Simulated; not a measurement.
Input

```
crystal:
  periodic: [false, false, false]
  atoms:
    - {symbol: C, position_ang: [0.450559, -1.360290, -1.752665]}
    - {symbol: C, position_ang: [-1.325771, -0.393324, 0.360527]}
    - {symbol: B, position_ang: [-0.087417, -0.817709, -0.416003]}
    - {symbol: Si, position_ang: [2.045065, -1.202357, -0.825762]}
    - {symbol: H, position_ang: [0.096723, -2.373357, -2.011399]}
    - {symbol: H, position_ang: [0.282807, -0.696483, -2.618444]}
    - {symbol: H, position_ang: [2.869883, 0.010450, -1.005441]}
    - {symbol: H, position_ang: [2.604146, -2.385767, -0.139846]}
    - {symbol: H, position_ang: [1.025027, -0.643148, 0.409845]}
    - {symbol: H, position_ang: [-2.250958, -0.522955, -0.219007]}
    - {symbol: H, position_ang: [-1.399199, -0.952201, 1.312346]}
    - {symbol: H, position_ang: [-1.229698, 0.666022, 0.668178]}
basis:
  gaussian:
    orbitals: def2-TZVPD
output: {forces: true, orbitals: {seedname: orbitals}}
total_charge: 1
hamiltonian:
  xc: {name: PBE0}
```

Launched as:

```sh
dft run input.yaml --threads 2 --pin off --max-ram 4350MiB --events-out events.jsonl --progress --plain --runs-dir runs
```

Geometry: r2SCAN-D4/def2-SVP.

All numbers below come from isolated molecule in a Gaussian basis; Kohn-Sham density functional theory, functional PBE0.

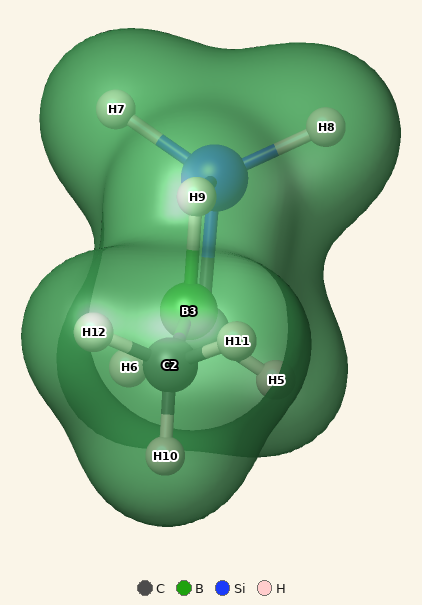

C₂H₈BSi (charge +1). Isosurface of the total electron density at 0.05 e/Å³ (green), seen at an oblique angle.

What does this surface tell about the bonding?

Answer. At this value the surface is in one piece. It bridges the sampled C–B (1.52 Å), C–Si (1.85 Å), C–H (1.10 Å) and B–H (1.40 Å) contacts, where the density stays above the isovalue. On the grid the lowest density along these lines, outside the cores, is 1.4 e/Å³ (C–B, 1.52 Å), 0.84 e/Å³ (C–Si, 1.85 Å), 1.8 e/Å³ (C–H, 1.10 Å) and 0.74 e/Å³ (B–H, 1.40 Å).

The run behind this (12 atoms in its input) took 6.6 s of wall time on 2 threads of Arm Neoverse V2. The host was shared, and the program was a development build.
